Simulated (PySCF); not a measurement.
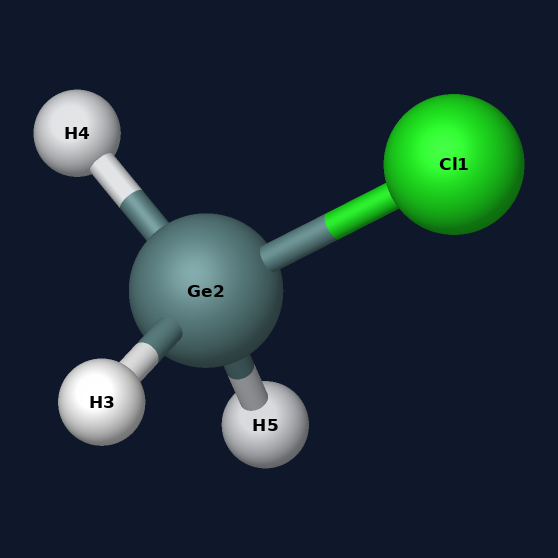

The geometry was computed by an optimisation with GFN2-xTB. No frequency run is at hand to confirm it as a minimum. Method: B3LYP/pcJ-1 (pcSseg-1 on Ge) indirect spin-spin coupling, non-relativistic, gas phase (PySCF 2.14.0). Isotopes: 1H.

Give the spin–spin coupling constants of these pairs, with the number of bonds between them: H3/H5, H3/H4, H4/H5.

```csv
pair,bonds apart,J (Hz)
"H3, H5",2,16.9
"H3, H4",2,16.9
"H4, H5",2,16.9
```

The geometry is semi-empirical. Around Ge such bond lengths and angles can be off by a tenth of an ångström or more and by several degrees, and values that hang on the shape move with them.

Time and hardware: the PySCF run behind this (5 atoms in its input) took 9.3 s (wall time) on one thread (processor not recorded).
